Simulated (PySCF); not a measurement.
# Single-point calculation of CH₄Ga

- system: CH₄Ga, multiplicity 4, SMILES [CH3][GaH]
- method: MP2/cc-pVDZ, UHF (PySCF 2.14.0)

The geometry is that of the parent species in another charge or spin state. The geometry comes from this level: PBE0-D4/def2-TZVP.

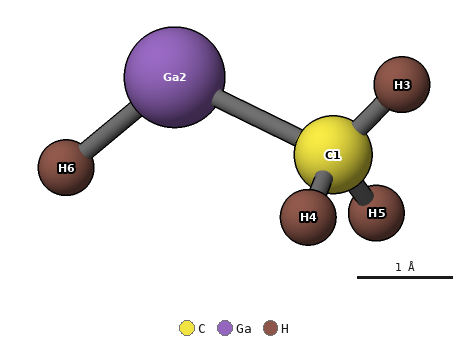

**Figure 1.** The input geometry (ball-and-stick view, seen at a tilt; atoms are numbered from 1 in the order of the input). Sticks mark near contacts.

The input (calc.py)
```python
from pyscf import gto, scf, mp

mol = gto.M(
    atom='input.xyz',
    spin=3,
    verbose=3,
    max_memory=1860,
    basis='cc-pvdz',
)

mf = scf.UHF(mol)
mf.conv_tol = 1e-12
mf.kernel()

pt = mp.MP2(mf, frozen=10).run()
etot = pt.e_tot
print('E(%s) = %.9f' % ('MP2', etot))
```

File input.xyz
```
6
CH4Ga
C     -0.029300    -0.418300    -0.518000
Ga     0.685700     0.372600     1.162100
H      0.574700    -1.243100    -0.892900
H     -1.046400    -0.775600    -0.328700
H     -0.085700     0.364700    -1.280300
H     -0.056900     1.635600     1.811600
```

Machine: 1 thread of Intel Xeon (Sapphire Rapids), 16 GiB of memory available, shared host.

Launched with:
```bash
OMP_NUM_THREADS=1 python calc.py
```

Log
```
WARN: HOMO 0.0150314345298992 >= LUMO -0.292586207364639

converged SCF energy = -1963.221048553  <S^2> = 3.7847133  2S+1 = 4.0173192
E(UMP2) = -1963.42193804233  E_corr = -0.200889489329389
E(SCS-UMP2) = -1963.42327636174  E_corr = -0.2022278087324
E(MP2) = -1963.421938042
```

Summary

```csv
quantity,value
outcome,converged
total energy,−1963.421938 hartree
SCF energy,−1963.221049 hartree
correlation energy,−0.200889 hartree
basis functions,61
⟨S²⟩,3.785
wall time,1.6 s
peak memory,0.14 GiB
```
